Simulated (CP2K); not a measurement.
# AM1 run of C6H11ClO2 (propyl 3-chloropropanoate)

What is the vertical electron affinity of C6H11ClO2 (propyl 3-chloropropanoate) at AM1? 

The results are computed with CP2K 2026.2.

5 further runs of the same task are left out: 4 that didn't finish, 1 set aside as unsound or not needed.

## (1) Starting point

C6H11ClO2: 20 atoms, total charge 0, spin state singlet. As SMILES, `CCCOC(=O)CCCl`. The coordinates come from a GFN2-xTB relaxation. This is a higher conformer, about 9 kJ/mol above the lowest found by a separate search.

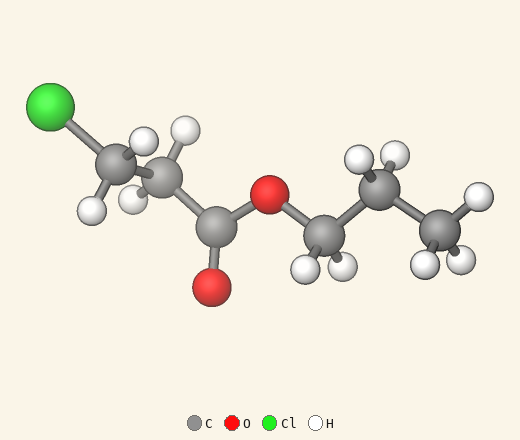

The structure, seen from a chosen angle (carbon grey, oxygen red, chlorine green, hydrogen white).

## (2) Energy and forces at AM1

Contents of run.py:

```python
import numpy as np
from ase import Atoms
from ase.calculators.cp2k import CP2K

atoms = Atoms(['C', 'C', 'C', 'O', 'C', 'O', 'C', 'C', 'Cl', 'H', 'H', 'H', 'H', 'H', 'H', 'H', 'H', 'H', 'H', 'H'],
              positions=[(-2.717560, -1.824830, -1.242360),
                         (-1.259750, -1.548790, -0.898260),
                         (-1.053800, -0.090710, -0.516510),
                         (0.334090, 0.117050, -0.238260),
                         (0.692870, 1.346880, 0.122990),
                         (-0.068440, 2.270490, 0.224690),
                         (2.180280, 1.409420, 0.424550),
                         (2.390420, 1.080500, 1.897060),
                         (4.124730, 1.158570, 2.309680),
                         (-3.034980, -1.211280, -2.082040),
                         (-2.849030, -2.869670, -1.509930),
                         (-3.359870, -1.602640, -0.393580),
                         (-0.622750, -1.779950, -1.753260),
                         (-0.944970, -2.180180, -0.065920),
                         (-1.637220, 0.174940, 0.372190),
                         (-1.354860, 0.578710, -1.330080),
                         (2.539650, 2.417290, 0.215570),
                         (2.707640, 0.687000, -0.198250),
                         (2.056170, 0.068320, 2.125150),
                         (1.877380, 1.798870, 2.536580)])
atoms.set_cell([23.5, 21.3, 20.6])
atoms.center()
cp2k_input = """
&FORCE_EVAL
  METHOD QS
  &DFT
    CHARGE 0
    MULTIPLICITY 1
    &QS
      METHOD AM1
      EPS_DEFAULT 1.0E-10
      &SE
        &COULOMB
          CUTOFF [angstrom] 50
          RC_RANGE [angstrom] 0
        &END COULOMB
        &EXCHANGE
          CUTOFF [angstrom] 50
          RC_RANGE [angstrom] 0
        &END EXCHANGE
      &END SE
    &END QS
    &POISSON
      PERIODIC NONE
      POISSON_SOLVER ANALYTIC
    &END POISSON
    &SCF
      SCF_GUESS ATOMIC
      EPS_SCF 1.0E-06
      MAX_SCF 80
      &DIAGONALIZATION
        ALGORITHM STANDARD
      &END DIAGONALIZATION
      &MIXING
        METHOD DIRECT_P_MIXING
        ALPHA 0.4
      &END MIXING
    &END SCF
    &PRINT
      &MOMENTS
        PERIODIC F
        REFERENCE COM
        MAX_MOMENT 1
      &END MOMENTS
      &MO ON
        ENERGIES T
        OCCUPATION_NUMBERS T
        NDIGITS 6
        &EACH
          QS_SCF 0
        &END EACH
        ADD_LAST NUMERIC
      &END MO
      &HIRSHFELD OFF
      &END HIRSHFELD
    &END PRINT
  &END DFT
  &SUBSYS
  &END SUBSYS
&END FORCE_EVAL
"""
cp2k = CP2K(command="cp2k.psmp -s", label="molecule", inp=cp2k_input, basis_set=None, basis_set_file=None, potential_file=None, pseudo_potential=None, xc=None, cutoff=None, max_scf=None, charge=None, uks=False,
            force_eval_method=None, print_level="LOW", poisson_solver=None, stress_tensor=False)
atoms.calc = cp2k
e = atoms.get_potential_energy()
f = atoms.get_forces()
print(f"energy = {e:.6f} eV")
print("forces (eV/angstrom):")
for s, v in zip(atoms.get_chemical_symbols(), f):
    print(f"{s:2s} {v[0]:10.5f} {v[1]:10.5f} {v[2]:10.5f}")
```

Started as:

```bash
OMP_NUM_THREADS=1 python run.py
```

Log:

```text
energy = -1935.372005 eV
forces (eV/angstrom):
C     1.32453    0.44477    0.36233
C    -0.82015    0.70457    0.00406
C    -0.34748   -0.66652   -0.23729
O    -0.51651   -1.98210   -0.60674
C     3.69858   -0.43652    0.67281
O    -2.67152    2.41557    0.07526
C    -0.69761   -0.44449    1.13438
C     1.14690    0.28444   -0.75834
Cl   -0.70284   -0.02549   -0.17106
H    -0.27599    0.65211   -0.86814
H    -0.03943   -1.09757   -0.26171
H    -0.61391    0.24084    0.90228
H     0.59570   -0.26727   -0.86135
H     0.27402   -0.64428    0.80298
H    -0.49216    0.16642    0.84181
H    -0.22690    0.56019   -0.79149
H     0.31868    0.99799   -0.29522
H     0.57420   -0.68215   -0.66142
H    -0.19142   -0.86032    0.17411
H    -0.33670    0.63983    0.54276
```

molecule.out:

```text
CP2K| version string:                                       CP2K version 2026.2
 CP2K| Input file name                                              molecule.inp

 GLOBAL| Basis set file name                                           BASIS_SET
 GLOBAL| Potential file name                                           POTENTIAL
 GLOBAL| Coordinate file name                                      __STD_INPUT__
 GLOBAL| Method name                                                        CP2K
 GLOBAL| Project name                                                   molecule
 GLOBAL| Run type                                                   ENERGY_FORCE
 GLOBAL| FFT library                                                       FFTW3
 GLOBAL| Diagonalization library                                       ScaLAPACK
 GLOBAL| Global print level                                                  LOW
 GLOBAL| Total number of message passing processes                             1
 GLOBAL| Number of threads for this process                                    1
 GLOBAL| CPU model name                                 Intel(R) Xeon(R) 6975P-C

 GENERATE|  Preliminary Number of Bonds generated:                             0
 GENERATE|  Achieved consistency in connectivity generation.

[... 3 lines left out ...]
 *** WARNING in qs_kind_types.F:2264 :: Information provided in the input ***
[... 5 lines left out ...]
 *** WARNING in qs_kind_types.F:2264 :: Information provided in the input ***
[... 75 lines left out ...]
  *** SCF run converged in    18 steps ***
[... 9 lines left out ...]
  Heat of formation [kcal/mol]:                              -114.85619085756194
[... 13 lines left out ...]
 SE_DIPOLE| Moment [a.u.]           0.41515875       0.70012197       0.27682440
[... 1 line left out ...]
 SE_DIPOLE| Derivative [a.u.]       0.00000000       0.00000000       0.00000000
[... 27 lines left out ...]
 -------------------------------------------------------------------------------
```

Run time: 1.5 s. Hardware: 1 thread of Intel Xeon 6975P-C (Granite Rapids), shared host; peak memory 0.18 GiB.

## (3) The doublet anion, same level

Contents of job.py:

```python
import numpy as np
from ase import Atoms
from ase.calculators.cp2k import CP2K

atoms = Atoms(['C', 'C', 'C', 'O', 'C', 'O', 'C', 'C', 'Cl', 'H', 'H', 'H', 'H', 'H', 'H', 'H', 'H', 'H', 'H', 'H'],
              positions=[(-2.717560, -1.824830, -1.242360),
                         (-1.259750, -1.548790, -0.898260),
                         (-1.053800, -0.090710, -0.516510),
                         (0.334090, 0.117050, -0.238260),
                         (0.692870, 1.346880, 0.122990),
                         (-0.068440, 2.270490, 0.224690),
                         (2.180280, 1.409420, 0.424550),
                         (2.390420, 1.080500, 1.897060),
                         (4.124730, 1.158570, 2.309680),
                         (-3.034980, -1.211280, -2.082040),
                         (-2.849030, -2.869670, -1.509930),
                         (-3.359870, -1.602640, -0.393580),
                         (-0.622750, -1.779950, -1.753260),
                         (-0.944970, -2.180180, -0.065920),
                         (-1.637220, 0.174940, 0.372190),
                         (-1.354860, 0.578710, -1.330080),
                         (2.539650, 2.417290, 0.215570),
                         (2.707640, 0.687000, -0.198250),
                         (2.056170, 0.068320, 2.125150),
                         (1.877380, 1.798870, 2.536580)])
atoms.set_cell([23.5, 21.3, 20.6])
atoms.center()
inp = """
&FORCE_EVAL
 METHOD Quickstep
 &DFT
  CHARGE -1
  MULTIPLICITY 2
  LSD T
  &QS
   METHOD AM1
   EPS_DEFAULT 1.0E-10
   &SE
    &COULOMB
     CUTOFF [angstrom] 50
     RC_RANGE [angstrom] 0
    &END COULOMB
    &EXCHANGE
     CUTOFF [angstrom] 50
     RC_RANGE [angstrom] 0
    &END EXCHANGE
   &END SE
  &END QS
  &POISSON
   PERIODIC NONE
   POISSON_SOLVER ANALYTIC
  &END POISSON
  # self-consistent field
  &SCF
   SCF_GUESS ATOMIC
   EPS_SCF 1.0E-06
   MAX_SCF 40
   &OT
    MINIMIZER DIIS
    PRECONDITIONER FULL_ALL
   &END OT
   &OUTER_SCF
    EPS_SCF 1.0E-06
    MAX_SCF 10
   &END OUTER_SCF
  &END SCF
  # extra output
  &PRINT
   &MOMENTS
    PERIODIC F
    REFERENCE COM
    MAX_MOMENT 1
   &END MOMENTS
   &MO_CUBES
    NLUMO 1
    NHOMO -1
    WRITE_CUBE F
   &END MO_CUBES
   &HIRSHFELD OFF
   &END HIRSHFELD
  &END PRINT
 &END DFT
 # structure
 &SUBSYS
 &END SUBSYS
&END FORCE_EVAL
"""
calc = CP2K(command="cp2k.psmp -s", label="mol", inp=inp, basis_set=None, basis_set_file=None, potential_file=None, pseudo_potential=None, xc=None, cutoff=None, max_scf=None, charge=None, uks=False,
            force_eval_method=None, print_level="LOW", poisson_solver=None, stress_tensor=False)
atoms.calc = calc
print("E / eV:", round(atoms.get_potential_energy(), 6))
forces = atoms.get_forces()
print(np.array2string(forces, precision=5, suppress_small=True))
print("largest force / (eV/A): %.4f" % np.linalg.norm(forces, axis=1).max())
```

Started as:

```bash
OMP_NUM_THREADS=1 python job.py
```

Log:

```text
E / eV: -1934.979
[[ 1.33548  0.35597  0.33953]
 [-0.92913  0.75169 -0.00854]
 [ 0.18965 -0.6457   0.02806]
 [-1.45294 -2.69545 -0.9199 ]
 [ 5.41926 -0.3261   0.03486]
 [-3.8767   3.20666  0.3551 ]
 [-0.95916 -0.67042  1.75407]
 [-1.93854  0.31162 -2.08455]
 [ 2.8238   0.06152  0.9454 ]
 [-0.27428  0.65438 -0.85531]
 [-0.07048 -1.09702 -0.2671 ]
 [-0.60519  0.24829  0.8944 ]
 [ 0.5884  -0.26139 -0.84284]
 [ 0.27704 -0.62776  0.79349]
 [-0.53097  0.14707  0.79115]
 [-0.24184  0.52986 -0.77122]
 [ 0.2221   0.89649 -0.22606]
 [ 0.50601 -0.65002 -0.53871]
 [-0.18443 -0.71293  0.13826]
 [-0.29809  0.52323  0.43991]]
largest force / (eV/A): 5.4292
```

mol.out:

```text
CP2K| version string:                                       CP2K version 2026.2
 CP2K| Input file name                                                   mol.inp

 GLOBAL| Basis set file name                                           BASIS_SET
 GLOBAL| Potential file name                                           POTENTIAL
 GLOBAL| Coordinate file name                                      __STD_INPUT__
 GLOBAL| Method name                                                        CP2K
 GLOBAL| Project name                                                        mol
 GLOBAL| Run type                                                   ENERGY_FORCE
 GLOBAL| FFT library                                                       FFTW3
 GLOBAL| Diagonalization library                                       ScaLAPACK
 GLOBAL| Global print level                                                  LOW
 GLOBAL| Total number of message passing processes                             1
 GLOBAL| Number of threads for this process                                    1
 GLOBAL| CPU model name                                 Intel(R) Xeon(R) 6975P-C

 GENERATE|  Preliminary Number of Bonds generated:                             0
 GENERATE|  Achieved consistency in connectivity generation.

 *** WARNING in qs_kind_types.F:2264 :: Information provided in the input ***
[... 5 lines left out ...]
 *** WARNING in qs_kind_types.F:2264 :: Information provided in the input ***
[... 79 lines left out ...]
  Step     Update method      Time    Convergence         Total energy    Change
[... 17 lines left out ...]
  Heat of formation [kcal/mol]:                              -105.54586977875327
[... 14 lines left out ...]
  Step     Update method      Time    Convergence         Total energy    Change
[... 14 lines left out ...]
  Total energy [eV]:                                        -1934.97899999755009
[... 4 lines left out ...]
  outer SCF iter =    2 RMS gradient =   0.67E-06 energy =        -71.1091729181
[... 2 lines left out ...]
 SE_DIPOLE| Dipole type                                             non-periodic
[... 1 line left out ...]
 SE_DIPOLE| Moment [Debye]          7.77210245       4.43459285       4.99589332
[... 2 lines left out ...]
 *** WARNING in qs_scf_post_se.F:140 :: Printing of MO cube files not ***
[... 28 lines left out ...]
 -------------------------------------------------------------------------------
```

It took 2.2 s on 1 thread of Intel Xeon 6975P-C (Granite Rapids), shared host; peak memory 0.19 GiB.

## (4) Results

Level: AM1.

| quantity | value |
| --- | --- |
| singlet C6H11ClO2: total energy | -71.12362 Eh |
| singlet C6H11ClO2: dipole moment | 2.19 D |
| singlet C6H11ClO2: HOMO energy | -11.38 eV |
| singlet C6H11ClO2: heat of formation | -114.9 kcal/mol |
| doublet anion: total energy | -71.10917 Eh |
| doublet anion: heat of formation | -105.8 kcal/mol |
| vertical electron affinity (to the doublet anion) | -0.393 eV |

**Reading.** The anion lies 0.39 eV (37.9 kJ/mol) above the neutral: the electron isn't bound at this level.
